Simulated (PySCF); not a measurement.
Run report: O⁻, atomic calculation

O⁻, configuration 1s2 2s2 2p5, multiplicity 2. Computed at this level: unrestricted wB97X, def2-QZVPPD, non-relativistic, point nucleus (PySCF).

Log (extracts):
```
damping factor = 0
level_shift factor = 0
DIIS = <class 'pyscf.scf.diis.CDIIS'>
diis_start_cycle = 1
diis_space = 10
diis_damp = 0
SCF conv_tol = 1e-09
SCF conv_tol_grad = None
number electrons alpha = 5  beta = 4
XC functionals = WB97X
    J.-D. Chai and M. Head-Gordon.,  J. Chem. Phys. 128, 084106 (2008)
cycle= 1 E= -75.134779542686  delta_E= -0.00853  |g|= 0.0245  |ddm|= 0.0937
cycle= 2 E= -75.1351350580462  delta_E= -0.000356  |g|= 0.0128  |ddm|= 0.0226
cycle= 3 E= -75.1352299628869  delta_E= -9.49e-05  |g|= 0.00929  |ddm|= 0.0114
cycle= 4 E= -75.1352931748008  delta_E= -6.32e-05  |g|= 0.00205  |ddm|= 0.0089
cycle= 5 E= -75.1353092254255  delta_E= -1.61e-05  |g|= 0.000499  |ddm|= 0.00817
cycle= 6 E= -75.1353097553347  delta_E= -5.3e-07  |g|= 0.000107  |ddm|= 0.00142
cycle= 7 E= -75.1353097793749  delta_E= -2.4e-08  |g|= 1.51e-05  |ddm|= 0.000454
cycle= 8 E= -75.1353097799457  delta_E= -5.71e-10  |g|= 2.63e-06  |ddm|= 7.57e-05
converged SCF energy = -75.1353097799457  <S^2> = 0.75766765  2S+1 = 2.007653
```

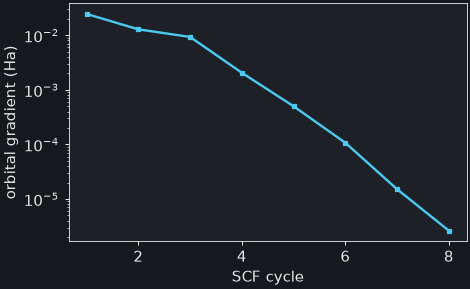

*Convergence: orbital gradient against the SCF cycle.*

The residual falls at every step. It goes from 0.025 to 2.6×10⁻⁶ in 8 steps.

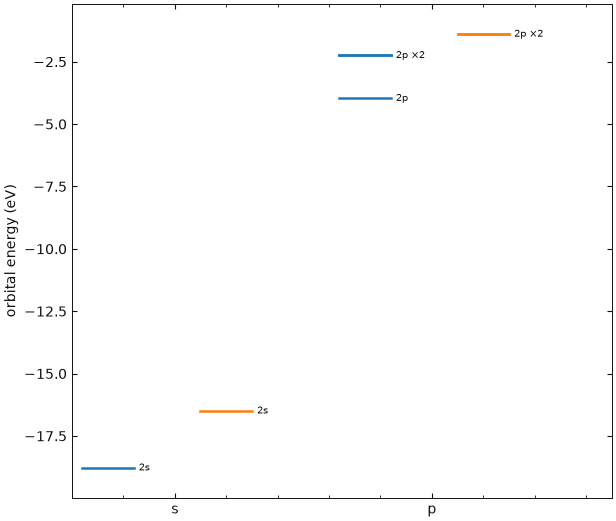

*Orbital energies of the mean field, from the top down to −18.8 eV, by angular momentum, α spin at the left of each column and β at the right; ×n counts the orbitals under one label.*

The highest filled orbital is 2p β at −1.39 eV, the lowest empty one p β at 6.86 eV.

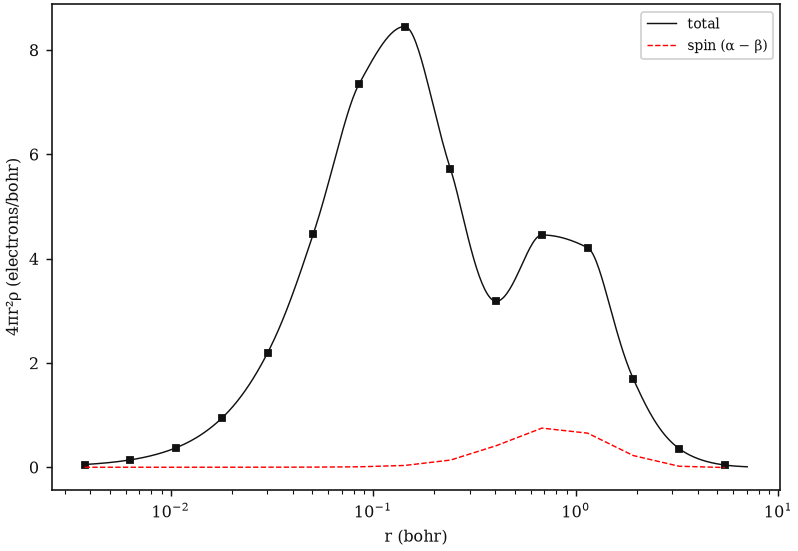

*Spherically averaged radial density 4πr²ρ of the mean field and its spin part; markers are the stored points, which are sparse, and the line is a monotone interpolation between them.*

The largest stored value is 8.45 electrons/bohr at r = 0.14 bohr. Root-mean-square radii of the shells: 1s 0.232, 2s 1.33, 2p 1.86 bohr.

Input file:
```python
from pyscf import gto, scf, dft, mp, cc
import basis_set_exchange as bse
mol = gto.M(atom="O 0 0 0", charge=-1, spin=1, symmetry="D2h",
            basis=gto.basis.parse(bse.get_basis("def2-QZVPPD", elements=["O"], fmt="nwchem")))
mf = dft.UKS(mol, xc="WB97X")
mf.irrep_nelec = {'Ag': (2, 2), 'B1u': (1, 1), 'B2u': (1, 1), 'B3u': (1, 0)}
mf.kernel()
```

The script is an equivalent of what the driver set up; the driver started from orbitals of its own, so the log can be shorter than this script's would be, and it computed the properties (radii, ⟨L²⟩, response) afterwards. It held the occupations shell by shell, which the script's counts by irreducible representation don't always enforce.

Results in brief:

```tsv
quantity	value
outcome	converged
total energy	−75.135310 hartree
kinetic energy	74.912128 hartree
⟨S²⟩	0.758
⟨L²⟩	2.03
SCF iterations	8
hardware	1 CPU thread, shared host
CPU time	0.98 s (integrals apart)
```
